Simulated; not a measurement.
# RbNi2: a trial structure relaxed

Where does RbNi2 go from the start given, cubic Laves (C15) type (Fd-3m, No. 227)?

Method: DFT PBE, scalar-relativistic, plane waves, PAW.

## (1) The system as given

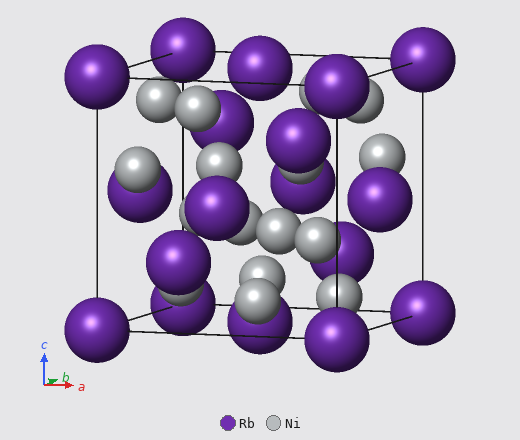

The starting structure, seen slightly off an axis (rubidium purple, nickel light grey). Atoms on the faces are drawn again on the opposite ones. The cell drawn here is the conventional one.

Coordinates:

```xyz
6
Lattice="0.0000 3.9370 3.9370 3.9370 0.0000 3.9370 3.9370 3.9370 0.0000" Properties=species:S:1:pos:R:3 pbc="T T T"
Rb    0.0000    0.0000    0.0000
Rb    1.9685    1.9685    1.9685
Ni    4.9212    4.9212    4.9212
Ni    4.9212    2.9527    2.9527
Ni    2.9527    2.9527    4.9212
Ni    2.9527    4.9212    2.9527
```

## (2) Probe: one point at the start

File input.yaml:

```yaml
crystal:
  lattice:
    - [0.0, 3.936990404, 3.936990404]
    - [3.936990404, 0.0, 3.936990404]
    - [3.936990404, 3.936990404, 0.0]
  atoms:
    - { symbol: Rb, position: [0.0, 0.0, 0.0] }
    - { symbol: Rb, position: [0.25, 0.25, 0.25] }
    - { symbol: Ni, position: [0.625, 0.625, 0.625], spin: 2.0 }
    - { symbol: Ni, position: [0.125, 0.625, 0.625], spin: 2.0 }
    - { symbol: Ni, position: [0.625, 0.625, 0.125], spin: 2.0 }
    - { symbol: Ni, position: [0.625, 0.125, 0.625], spin: 2.0 }
basis:
  ecutwfc: 420
kpoints:
  mp_grid: { grid: [4, 4, 4] }
hamiltonian:
  xc: pbe
scf:
  occupations: { method: gaussian, width: 0.1 }
  lower_state_search: "off"
output:
  forces: true
  stress: true
  eigenvalues: true
  populations: true
magnetization:
  spin_polarized: true
```

Launch:

```
dft run input.yaml --threads 1 --pin off --max-ram 2560MiB --backend cpu --events-out ev --progress --plain --runs-dir out
```

Log (excerpt; [...] marks lines left out):

```text
Warning: RAYON_NUM_THREADS=1 ignored (pool sized by the plan → 1); use --threads N
[...]
Pseudopotentials: kind: paw
Pseudopotential: Rb, paw, valence charge 9, recommended cutoff 420 eV (normal), Rb.paw
Pseudopotential: Ni, paw, valence charge 18, recommended cutoff 420 eV (normal), Ni.paw
Functional definition: PBE
[...]
Crystal: 6 atoms, lattice volume = 122.046 Å³
Basis set: ecut = 420 eV, 2421 PW (Γ), exchange–correlation on 80×80×80 points (8 copies of the dense FFT grid, shifted against one another)
Bands: 59, of which v1, the nominal top of the filled ones, is band 45 counted from 1 (44 counted from 0)
Symmetry: 48 space group operations
Space group: Fd-3m (ITA 227), of the structure as read, at distance tolerance 5.0e-5 Å
Magnetic group: BNS 227.128 (UNI 1630), of the structure as read, at distance tolerance 5.0e-5 Å
k-points: 8 of 64
[...]
Starting moments: Σ|m| = 8 μB on 4 of 6 sites
[...]
SCF iter   1: F=—  HF=-29887.293778 eV  |F-HF|=—  |Δ(HF+E_count)|=         —  Δρ=8.56e-2 (↑8.56e-2 ↓7.44e-2)  dr2=5.79e-1  dr2_m=6.73e0  M=3.365 μB ∫|m|=4.412 μB  β_m=0.30  ethr=6.00e-4  ⟨swp⟩=2.0  Hψ=4951  notcnv=0
[...]
spin=Collinear: Kerker preconditioning applied to the charge; magnetization (m = ρ↑ − ρ↓) channel mixes plain (no charge-response kernel on spin).
[...]
SCF converged after 13 iterations
Magnetization: 1.9687 μB (45.9844 up, 44.0156 down)
Absolute magnetization: 2.6253 μB (∫|ρ↑−ρ↓|, with the PAW one-centre terms)
Spin contamination: 0.0564 ħ² per cell (⟨S²⟩ above its minimum at these occupations)
Per-site moments (μB) at R_I (Å): [(-0.026920416631072946, 1.3465567472463273), (-0.026920416631073474, 1.3465567472463273), (0.5653058184973375, 1.1483474525055906), (0.5653058184973366, 1.1483474525055906), (0.5653058184973373, 1.1483474525055906), (0.5653058184973382, 1.1483474525055906)]
Free energy (F): -29888.927128 eV
[...]
E sigma→0 (E₀):  -29888.909590 eV
Entropy (-TS):   -0.035075 eV (-5.846 meV/atom)
Fermi energy:    9.726522 eV
[...]
--- Forces (eV/Å), atoms counted from 1 ---
  atom   1  Rb     0.00000000     0.00000000     0.00000000
  atom   2  Rb    -0.00000000    -0.00000000     0.00000000
  atom   3  Ni     0.00000000    -0.00000000    -0.00000000
  atom   4  Ni     0.00000000    -0.00000000    -0.00000000
  atom   5  Ni     0.00000000    -0.00000000     0.00000000
  atom   6  Ni     0.00000000    -0.00000000     0.00000000
[...]
--- Stress (GPa, compression-positive) ---
       -3.739932      -0.000000       0.000000
       -0.000000      -3.739932      -0.000000
        0.000000       0.000000      -3.739932
  P = ⅓ Tr σ = -3.7399 GPa (-37.399 kbar)
--- Band table (eV; the first three rows and the last of 16) ---
[...]
--- Löwdin populations: 6 sites ---
  site symbol       q [e]    m [muB]
     0     Rb      8.4211    -0.0353
     1     Rb      8.4211    -0.0353
     2     Ni     18.0306     0.5437
     3     Ni     18.0306     0.5437
     4     Ni     18.0306     0.5437
     5     Ni     18.0306     0.5437
  spilling = 0.011505 (of n_electrons = 90.000000)
```

It took 5.8 s on 1 thread of Intel Xeon 6975P-C (Granite Rapids), shared host; peak memory 0.49 GiB.

By site:

```
atom  moment in the atom's sphere (μB)  Löwdin electrons
 Rb1                             -0.03              8.42
 Rb2                             -0.03              8.42
 Ni3                              0.57             18.03
 Ni4                              0.57             18.03
 Ni5                              0.57             18.03
 Ni6                              0.57             18.03
```

The Löwdin counts miss 1.03 of the 90 electrons, which the atomic orbitals do not span, so they are no charges.

Read-out: pressure -3.7 GPa, largest force 0.00 eV/Å, gap on this mesh none (metal). The gap decides the next run's mesh: 8×8×8 points.

## (3) Relaxing cell and atoms

File input.yaml:

```yaml
crystal:
  lattice:
    - [0.0, 3.936990404, 3.936990404]
    - [3.936990404, 0.0, 3.936990404]
    - [3.936990404, 3.936990404, 0.0]
  atoms:
    - { symbol: Rb, position: [0.0, 0.0, 0.0] }
    - { symbol: Rb, position: [0.25, 0.25, 0.25] }
    - { symbol: Ni, position: [0.625, 0.625, 0.625], spin: 0.62 }
    - { symbol: Ni, position: [0.125, 0.625, 0.625], spin: 0.62 }
    - { symbol: Ni, position: [0.625, 0.625, 0.125], spin: 0.62 }
    - { symbol: Ni, position: [0.625, 0.125, 0.625], spin: 0.62 }
basis:
  ecutwfc: 420
kpoints:
  mp_grid: { grid: [8, 8, 8] }
hamiltonian:
  xc: pbe
scf:
  occupations: { method: gaussian, width: 0.1 }
output:
  forces: true
  stress: true
  eigenvalues: true
  populations: true
magnetization:
  spin_polarized: true
relax:
  adjacent_minimum: "off"
  f_tol: 0.01
  max_steps: 80
  cell: { stress_tol: 0.05 }
```

Launch:

```
dft run input.yaml --threads 1 --pin off --max-ram 2560MiB --backend cpu --events-out ev --progress --plain --runs-dir out
```

Log:

```text
Warning: RAYON_NUM_THREADS=1 ignored (pool sized by the plan → 1); use --threads N
Engine: dft, x86_64-unknown-linux-gnu
[... 4 set-up lines as earlier in the session ...]
  parameter kappa = 0.804
  parameter beta = 0.06672455060314922
  exchange = pbe_x(kappa = kappa, mu = beta*pi^2/3)
  correlation = pbe_c(beta = beta)
Crystal: 6 atoms, lattice volume = 122.046 Å³
Basis set: ecut = 420 eV, 2421 PW (Γ), exchange–correlation on 80×80×80 points (8 copies of the dense FFT grid, shifted against one another)
Bands: 56, of which v1, the nominal top of the filled ones, is band 45 counted from 1 (44 counted from 0)
[... 2 set-up lines as earlier in the session ...]
Magnetic group: BNS 227.128 (UNI 1630), of the structure as read, at distance tolerance 5.0e-5 Å
k-points: 29 of 512
Non-local potential: Rb, projectors of the file, l = 0: 3, l = 1: 2, l = 2: 2
Non-local potential: Ni, projectors of the file, l = 0: 3, l = 1: 2, l = 2: 3, l = 3: 1
PAW form: soft (Blöchl's): semilocal exchange-correlation on the pseudo side does not see the compensation charge
PAW one-centre angular grid: Rb, 110 points (default); XC on 64 Gauss nodes
PAW one-centre angular grid: Ni, 590 points (default); XC on 64 Gauss nodes
Initial density: superposition of atomic densities (chi_scale 0.1, normalization cell, long waves kept (reshape's long-wave potential 0.00 eV rms))
Starting moments: Σ|m| = 2.48 μB on 4 of 6 sites
Initial wavefunctions: pseudopotential atomic-orbital guess
Functional: x = pbe(κ = 0.804, μ = 0.2195149727645171), c = pbe(β = 0.06672455060314922)
SCF iter   1: F=—  HF=-29886.729021 eV  |F-HF|=—  |Δ(HF+E_count)|=         —  Δρ=5.31e-2 (↑3.24e-2 ↓5.31e-2)  dr2=5.68e0  dr2_m=1.45e-1  M=2.466 μB ∫|m|=2.883 μB  β_m=0.30  ethr=3.10e-3  ⟨swp⟩=6.8  Hψ=12753  notcnv=0  defer=1
Mixer restart at iter 1: flushing history
preconditioner: auto → Kerker (q_TF=auto, 2.593 Å⁻¹)  [metal: Δε(μ)=0.007 eV  Ē_g=6.679 eV  σ=0.100 eV  W_gap=0.04  n_scr=26 (ndim 8)  ℏωp=24.7 eV  f_vac=0.000  D(μ)=15.97/eV (n_scr^D=258)]
spin=Collinear: Kerker preconditioning applied to the charge; magnetization (m = ρ↑ − ρ↓) channel mixes plain (no charge-response kernel on spin).
SCF iter   2: F=—  HF=-29884.638794 eV  |F-HF|=—  |Δ(HF+E_count)|=    2.09e0  Δρ=2.12e-2 (↑2.12e-2 ↓1.58e-2)  dr2=5.77e-1  dr2_m=5.86e-2  M=2.259 μB ∫|m|=2.811 μB  β_m=0.27  ethr=3.10e-3  ⟨swp⟩=2.1  Hψ=5390  notcnv=0  defer=205
SCF iter   3: F=—  HF=-29885.775302 eV  |F-HF|=—  |Δ(HF+E_count)|=    1.14e0  Δρ=1.40e-2 (↑1.40e-2 ↓1.30e-2)  dr2=3.05e-1  dr2_m=3.55e-2  M=2.193 μB ∫|m|=2.800 μB  β_m=0.29  ethr=6.41e-4  ⟨swp⟩=2.0  Hψ=5309  notcnv=0  defer=203
SCF iter   4: F=—  HF=-29887.195706 eV  |F-HF|=—  |Δ(HF+E_count)|=    1.42e0  Δρ=1.37e-2 (↑1.26e-2 ↓1.37e-2)  dr2=4.81e-1  dr2_m=1.42e-2  M=2.036 μB ∫|m|=2.730 μB  β_m=0.57  ethr=3.39e-4  ⟨swp⟩=2.0  Hψ=4665  notcnv=0  defer=203
SCF iter   5: F=-29888.780395 eV  HF=-29888.808108 eV  |F-HF|=2.77e-2  |Δ(HF+E_count)|=    1.61e0  Δρ=8.87e-3 (↑7.09e-3 ↓8.87e-3)  dr2=3.41e-1  dr2_m=4.27e-3  M=1.932 μB ∫|m|=2.653 μB  β_m=0.87  ethr=3.39e-4  ⟨swp⟩=3.0  Hψ=6078  notcnv=0  defer=203
SCF iter   6: F=-29888.886890 eV  HF=-29888.959333 eV  |F-HF|=7.24e-2  |Δ(HF+E_count)|=   1.51e-1  Δρ=5.81e-3 (↑2.46e-3 ↓5.81e-3)  dr2=1.02e-1  dr2_m=4.16e-3  M=1.914 μB ∫|m|=2.630 μB  β_m=0.84  ethr=3.39e-4  ⟨swp⟩=2.2  Hψ=4864  notcnv=0  defer=195
SCF iter   7: F=-29888.934125 eV  HF=-29888.950347 eV  |F-HF|=1.62e-2  |Δ(HF+E_count)|=         —  Δρ=4.71e-3 (↑1.08e-3 ↓4.71e-3)  dr2=3.59e-2  dr2_m=4.49e-3  M=1.908 μB ∫|m|=2.587 μB  β_m=0.84  ethr=1.14e-4  ⟨swp⟩=1.0  Hψ=3248  notcnv=0  defer=195
Mixer restart at iter 7: flushing history
SCF iter   8: F=—  HF=-29888.969690 eV  |F-HF|=—  |Δ(HF+E_count)|=   1.93e-2  Δρ=4.05e-3 (↑4.05e-3 ↓3.43e-3)  dr2=3.16e-2  dr2_m=2.12e-4  M=1.907 μB ∫|m|=2.592 μB  β_m=0.66  ethr=3.99e-5  ⟨swp⟩=2.0  Hψ=6056  notcnv=0  defer=195
SCF iter   9: F=—  HF=-29888.957896 eV  |F-HF|=—  |Δ(HF+E_count)|=   1.18e-2  Δρ=2.81e-3 (↑1.53e-3 ↓2.81e-3)  dr2=2.18e-2  dr2_m=5.75e-4  M=1.902 μB ∫|m|=2.574 μB  β_m=0.62  ethr=3.51e-5  ⟨swp⟩=2.0  Hψ=6396  notcnv=0  defer=198
SCF iter  10: F=—  HF=-29888.955970 eV  |F-HF|=—  |Δ(HF+E_count)|=   1.93e-3  Δρ=9.55e-4 (↑3.86e-4 ↓9.55e-4)  dr2=3.21e-3  dr2_m=1.34e-4  M=1.901 μB ∫|m|=2.571 μB  β_m=0.80  ethr=2.43e-5  ⟨swp⟩=1.7  Hψ=3752  notcnv=0  defer=198
SCF iter  11: F=—  HF=-29888.955394 eV  |F-HF|=—  |Δ(HF+E_count)|=   5.76e-4  Δρ=3.48e-4 (↑3.48e-4 ↓3.48e-4)  dr2=4.13e-4  dr2_m=4.91e-6  M=1.902 μB ∫|m|=2.571 μB  β_m=0.90  ethr=3.57e-6  ⟨swp⟩=2.0  Hψ=4284  notcnv=0  defer=198
SCF iter  12: F=—  HF=-29888.955331 eV  |F-HF|=—  |Δ(HF+E_count)|=   6.31e-5  Δρ=7.91e-5 (↑5.21e-5 ↓7.91e-5)  dr2=4.03e-5  dr2_m=1.48e-6  M=1.901 μB ∫|m|=2.570 μB  β_m=0.95  ethr=4.58e-7  ⟨swp⟩=2.0  Hψ=4460  notcnv=0  defer=198
SCF iter  13: F=—  HF=-29888.955320 eV  |F-HF|=—  |Δ(HF+E_count)|=   1.14e-5  Δρ=2.59e-5 (↑2.00e-5 ↓2.59e-5)  dr2=2.34e-6  dr2_m=4.23e-8  M=1.901 μB ∫|m|=2.569 μB  β_m=0.90  ethr=4.48e-8  ⟨swp⟩=2.1  Hψ=4418  notcnv=0  defer=198
SCF iter  14: F=—  HF=-29888.955320 eV  |F-HF|=—  |Δ(HF+E_count)|=   1.06e-7  Δρ=1.93e-5 (↑1.13e-5 ↓1.93e-5)  dr2=6.82e-7  dr2_m=3.59e-8  M=1.901 μB ∫|m|=2.569 μB  β_m=0.95  ethr=2.60e-9  ⟨swp⟩=2.5  Hψ=5162  notcnv=0  defer=198
SCF iter  15: F=—  HF=-29888.955320 eV  |F-HF|=—  |Δ(HF+E_count)|=   1.12e-7  Δρ=5.13e-6 (↑3.89e-6 ↓5.13e-6)  dr2=8.40e-8  dr2_m=2.69e-9  M=1.901 μB ∫|m|=2.570 μB  β_m=0.96  ethr=7.58e-10  ⟨swp⟩=2.0  Hψ=4417  notcnv=0  defer=198
SCF iter  16: F=-29888.955320 eV  HF=-29888.955320 eV  |F-HF|=1.89e-8  |Δ(HF+E_count)|=   3.50e-9  Δρ=2.52e-6 (↑1.99e-6 ↓2.52e-6)  dr2=2.17e-8  dr2_m=2.68e-10  M=1.901 μB ∫|m|=2.570 μB  ethr=9.34e-11  ⟨swp⟩=8.9  Hψ=13532  notcnv=0
at 1 of the mixer's solves, the last at iteration 4, it left a direction of its history that read negative out of its fit and stepped the other way along it
SCF 1 converged in 16 iterations: F = -29888.955320 eV  dr2 = 2.17e-8
relax step   1: F+E_penalty+E_count = -29888.95531994 eV  Δ(F+E_penalty+E_count) = +0.000e0 eV  max|allowed force component| = 6.939e-18 eV/Å  Δτ_max = 0.0000 Å  P = -3.787 GPa  Ω = 122.046 Å³  (16 SCF iters, dr2 threshold 1.00e-7 eV, accepted)
[... 19 lines left out ...]
relax step   2: F+E_penalty+E_count = -29889.09140497 eV  Δ(F+E_penalty+E_count) = -1.361e-1 eV  max|allowed force component| = 6.322e-17 eV/Å  Δτ_max = 0.0000 Å  P = -0.833 GPa  Ω = 113.139 Å³  energy of the carried Pulay correction = +1.247e-3 eV  (10 SCF iters, dr2 threshold 6.00e-7 eV, accepted)
[... 14 lines left out ...]
relax step   3: F+E_penalty+E_count = -29889.09659659 eV  Δ(F+E_penalty+E_count) = -5.192e-3 eV  max|allowed force component| = 5.089e-17 eV/Å  Δτ_max = 0.0000 Å  P = +0.171 GPa  Ω = 110.859 Å³  energy of the carried Pulay correction = +1.581e-3 eV  (8 SCF iters, dr2 threshold 6.00e-7 eV, accepted)
[... 13 lines left out ...]
relax step   4: F+E_penalty+E_count = -29889.09673762 eV  Δ(F+E_penalty+E_count) = -1.410e-4 eV  max|allowed force component| = 5.397e-17 eV/Å  Δτ_max = 0.0000 Å  P = -0.005 GPa  Ω = 111.240 Å³  energy of the carried Pulay correction = +1.525e-3 eV  (8 SCF iters, dr2 threshold 7.29e-8 eV, accepted)
[... 17 lines left out ...]
relax step   5: F+E_penalty+E_count = -29889.09462716 eV  Δ(F+E_penalty+E_count) = +2.110e-3 eV  max|allowed force component| = 7.787e-17 eV/Å  Δτ_max = 0.0000 Å  P = +0.012 GPa  Ω = 111.240 Å³  stress off target by 1.16e-2 GPa  SCF on the basis re-selected at this cell (its energy is not comparable with the rows above)  (12 SCF iters)
basis re-selected at this cell: Δ(F+E_penalty+E_count) = +2.110e-3 eV, ΔP = +0.017 GPa vs the last step (what re-selecting the basis moved, of the pressure what is left beyond the Pulay correction that the steps carried, after the strain that the cell walked since its last selection, with what the two solves' SCF thresholds leave and, on support functions, any second-order correction that the steps lacked; it is no measure of the basis error at this ecutwfc). This SCF's stress stands 1.16e-2 GPa from its target on what of the cell is left free (relax.cell.stress_tol is 5.00e-2 GPa) and its largest allowed force component is 7.79e-17 eV/Å (relax.f_tol is 1.00e-2 eV/Å): within both
SCF converged after 12 iterations
Magnetization: 1.8982 μB (45.9491 up, 44.0509 down)
Absolute magnetization: 2.4946 μB (∫|ρ↑−ρ↓|, with the PAW one-centre terms)
Spin contamination: 0.0497 ħ² per cell (⟨S²⟩ above its minimum at these occupations)
Per-site moments (μB) at R_I (Å): [(-0.026784070035287037, 1.3055826512717303), (-0.026784070035287107, 1.3055826512717303), (0.5425251652362374, 1.1134046260503603), (0.5425251652362378, 1.1134046260503603), (0.542525165236237, 1.1134046260503603), (0.5425251652362374, 1.1134046260503603)]
Free energy (F): -29889.094627 eV
Harris-Foulkes:  -29889.094627 eV  (|F-HF|=3.64e-12)
Internal energy: -29889.056853 eV  (E = F + TS)
E sigma→0 (E₀):  -29889.075740 eV
Entropy (-TS):   -0.037774 eV (-6.296 meV/atom)
Fermi energy:    10.971602 eV
--- Per-component energies (eV) ---
  E_band       = -1626.081785
  E_kinetic    = 1522.731500
  E_local      = -19565.296294  (includes V_loc(G=0)·N_el)
  E_nonlocal   = 2917.604352
  E_hartree    = 8213.058042
  E_xc         = -595.381834
  E_vxc        = -704.402857  (∫ρ·V_xc dr)
  E_paw        = -11780.739706  (= ΣΔE_a)
  E_vpaw       = -2222.837030  (= ΣTr[D̂ρ^β])
  E_aug_tail   = 0.002460  (compensation charges beyond the density's cutoff)
  E_ewald      = -10601.035375
  E_smearing   = -0.037774  (= −TS)
  E_closure    = 0.000000  (closes the sum)
  Σ components = -29889.094627   (vs F -29889.094627, Δ=0.00e0)
--- Forces (eV/Å), atoms counted from 1 ---
  atom   1  Rb    -0.00000000    -0.00000000    -0.00000000
  atom   2  Rb     0.00000000     0.00000000     0.00000000
  atom   3  Ni     0.00000000    -0.00000000     0.00000000
  atom   4  Ni     0.00000000    -0.00000000     0.00000000
  atom   5  Ni     0.00000000    -0.00000000     0.00000000
  atom   6  Ni     0.00000000    -0.00000000     0.00000000
  max |Σ_I F_I| component: 6.01e-17 eV/Å
--- Stress (GPa, compression-positive) ---
        0.011558       0.000000       0.000000
        0.000000       0.011558      -0.000000
        0.000000      -0.000000       0.011558
  P = ⅓ Tr σ = 0.0116 GPa (0.116 kbar)
--- Band table (eV; the first three rows and the last of 58) ---
  k-point 0 ↑: bands = ["-91.6400", "-91.6329", "-91.6329", "-91.6329", "-52.3154", "-52.2537", "-52.2537", "-52.2537", "-51.9372", "-51.9372", "-51.9329", "-51.9329", "-51.9329", "-51.9121", "-51.9121", "-51.9121", "-15.9482", "-15.5249", "-0.4708", "-0.4708", "-0.4708", "0.3143", "0.3143", "0.3143", "5.6259", "8.4346", "8.4346", "8.4346", "8.6455", "9.0875", "9.0875", "9.6692", "9.6692", "9.6692", "10.3207", "10.3207", "10.3207", "10.3648", "10.3648", "10.3648", "10.3776", "10.3776", "10.7797", "10.7797", "10.7797", "11.9240", "12.7765", "12.7765", "13.3197", "13.3197", "13.3197", "14.5403", "14.5403", "14.5403", "19.5785", "19.9406"]
[... 3 lines left out ...]
--- Relaxed structure (4 steps of the walk, 4 accepted, 1 SCFs on fresh bases) ---
  F+E_penalty+E_count = -29889.09462716 eV   max|allowed force component| = 7.787e-17 eV/Å   (the final SCF, on the basis selected at the relaxed cell)
  cell:  # Å, volume = 111.2403 Å³
    - [-3.4692318177097707e-34, 3.817192539562094, 3.817192539562094]
    - [3.817192539562094, 3.3458282762880807e-34, 3.817192539562094]
    - [3.817192539562094, 3.817192539562094, 1.0827665569903128e-34]
  atoms:
    - { symbol: Rb, position: [-1.666605773712016e-33, 1.4019684505422833e-33, 1.0103417315222484e-33] }
    - { symbol: Rb, position: [0.24999999999999997, 0.24999999999999997, 0.24999999999999997] }
    - { symbol: Ni, position: [0.625, 0.625, 0.625] }
    - { symbol: Ni, position: [0.125, 0.625, 0.625] }
    - { symbol: Ni, position: [0.625, 0.625, 0.125] }
    - { symbol: Ni, position: [0.625, 0.125, 0.625] }
--- Löwdin populations: 6 sites ---
  site symbol       q [e]    m [muB]
     0     Rb      8.3905    -0.0305
     1     Rb      8.3905    -0.0305
     2     Ni     18.0371     0.5215
     3     Ni     18.0371     0.5215
     4     Ni     18.0371     0.5215
     5     Ni     18.0371     0.5215
  spilling = 0.011894 (of n_electrons = 90.000000)
```

It took 75 s on 1 thread of Intel Xeon 6975P-C (Granite Rapids), shared host; peak memory 0.67 GiB.

Relaxation path:

| step | energy from step 1 (eV/cell) | largest force component (eV/Å) | pressure (GPa) | volume (Å³) |
| --- | --- | --- | --- | --- |
| 1 | 0.0000 | 0.0000 | -3.79 | 122.05 |
| 2 | -0.1361 | 0.0000 | -0.83 | 113.14 |
| 3 | -0.1413 | 0.0000 | 0.17 | 110.86 |
| 4 | -0.1414 | 0.0000 | -0.01 | 111.24 |
| 5 | -0.1393 | 0.0000 | 0.01 | 111.24 |

Step 1 is the start. Step 5 repeats the geometry before it on a plane-wave basis chosen anew for that cell, so its energy need not be comparable with the rows above.

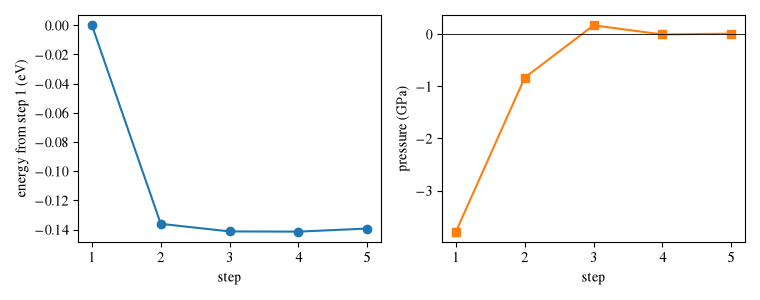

Energy and pressure along the relaxation.

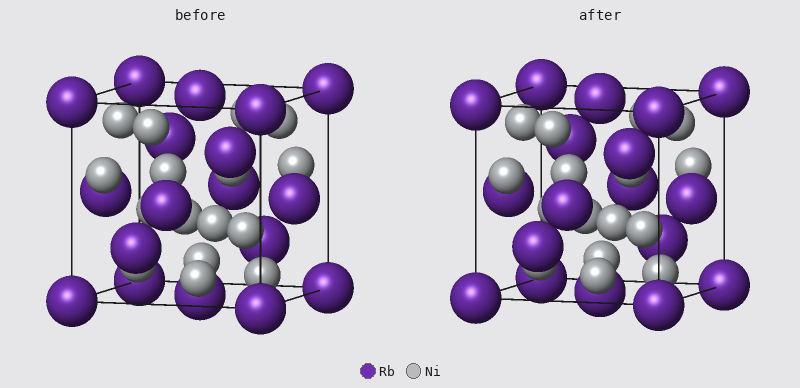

The structure before (left) and after (right) the relaxation, drawn at the same scale.

Lengths and angles in the start's conventional setting:

|  | before | after | change |
| --- | --- | --- | --- |
| a (Å) | 7.874 | 7.634 | -3.0 % |
| b (Å) | 7.874 | 7.634 | -3.0 % |
| c (Å) | 7.874 | 7.634 | -3.0 % |
| volume (Å³/atom) | 20.34 | 18.54 | -8.9 % |
| shortest distance (Å) | 2.784 | 2.699 | -3.0 % |
| space group (0.01 Å) | Fd-3m | Fd-3m | same |

The run keeps the 48 symmetry operations of the start, so it could not have lowered the symmetry.

By site:

```csv
atom,moment in the atom's sphere (μB),Löwdin electrons
Rb1,-0.03,8.39
Rb2,-0.03,8.39
Ni3,0.54,18.04
Ni4,0.54,18.04
Ni5,0.54,18.04
Ni6,0.54,18.04
```

The Löwdin counts miss 1.07 of the 90 electrons, which the atomic orbitals do not span, so they are no charges.

(Part 1 of 2 ends here.)
